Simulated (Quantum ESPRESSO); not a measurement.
# Band structures of P, As and Sb

P, As and Sb in single layers of one structure, each computed with PBE in Quantum ESPRESSO. They differ in one element alone, P, As and Sb, which stand in one column of the periodic table. Each panel has its zero at its own valence-band top.

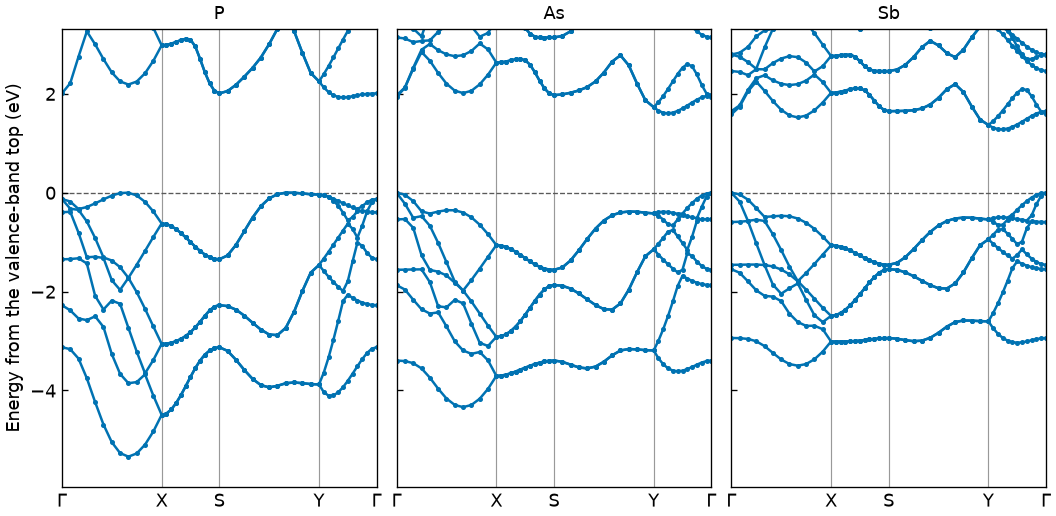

| compound | a (Å) | gap on the path (eV) | kind | valence top | conduction bottom |
| --- | --- | --- | --- | --- | --- |
| P | 3.28 | 1.93 | indirect | between Y and S (about 33 % of the way from Y) | between Y and Γ (about 42 % of the way from Y) |
| As | 3.61 | 1.60 | indirect | Γ | between Y and Γ (about 25 % of the way from Y) |
| Sb | 4.12 | 1.28 | indirect | Γ | between Y and Γ (about 25 % of the way from Y) |

From P to Sb the gap falls at each step, from 1.93 to 1.28 eV. All three gaps are indirect on this path. Spin–orbit coupling is left out, which matters most for the heaviest of them.

Wall times in the study that this comes from, which may hold more runs than are used here (Quantum ESPRESSO's pw.x, PBE, 4 atoms, cutoff 40 Ry), on shared hosts:

| run | formula | k-mesh | hardware | wall time |
| --- | --- | --- | --- | --- |
| SCF | P | 10×6×1 | 4 MPI ranks of Intel Xeon Platinum 8375C at 2.90GHz (Ice Lake) | 16 s |
| bands at fixed density | P | – | 4 MPI ranks of Intel Xeon Platinum 8375C at 2.90GHz (Ice Lake) | 35 s |
| SCF | As | 8×6×1 | 4 MPI ranks of Arm Neoverse V1 | 21 s |
| bands at fixed density | As | – | 4 MPI ranks of Arm Neoverse V1 | 35 s |
| SCF | Sb | 8×4×1 | 4 MPI ranks of Arm Neoverse V1 | 42 s |
| bands at fixed density | Sb | – | 4 MPI ranks of Arm Neoverse V1 | 52 s |

Each time is that of one step. Some steps read the files of earlier runs, which need not all be listed here.

[This study's Quantum ESPRESSO runs used version 7.5.]
